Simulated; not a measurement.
# Relaxation around a Cu vacancy in Cu₂O

A Cu vacancy in Cu₂O, a crystal with space group Pn3̄m: neutral, in a supercell of 95 atoms whose total spin moment was set to 1 μB. The atoms were relaxed with PBEsol.

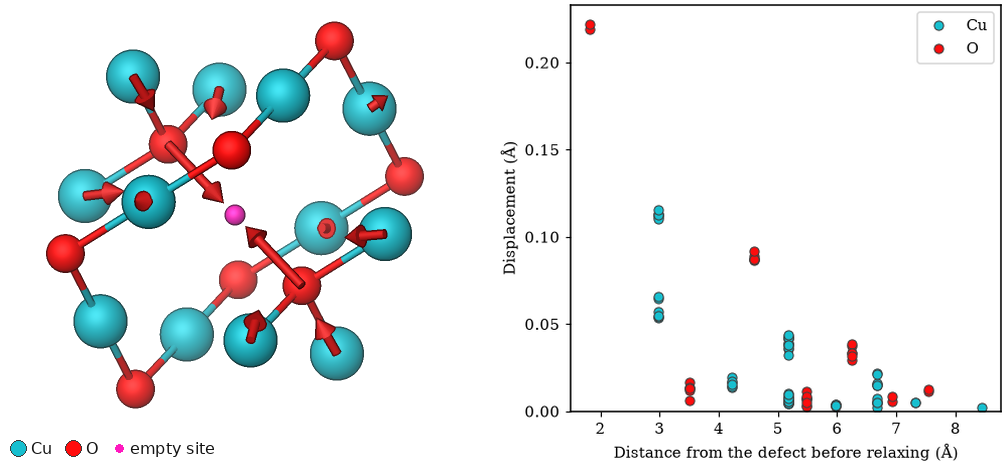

Left: the surroundings of the defect before relaxing, with arrows 7 times as long as the displacements. Right: how far each atom moves.

The nearest neighbours of the empty site are two O. Their distance from it shrinks from 1.83 to 1.61 Å on average. The largest displacement is 0.22 Å; beyond 6.0 Å, half the shortest distance between a defect and its periodic image, no atom moves by more than 0.04 Å.

Cost of the run (relaxation of atoms, PBEsol, spin-polarised, Cu63O32, 95 atoms, k-mesh 1×1×1, cutoff 420 eV): 20 s of wall time on 1 × NVIDIA H100 80GB HBM3 with 6 threads of AMD EPYC 7R13 (Zen 3), shared host.
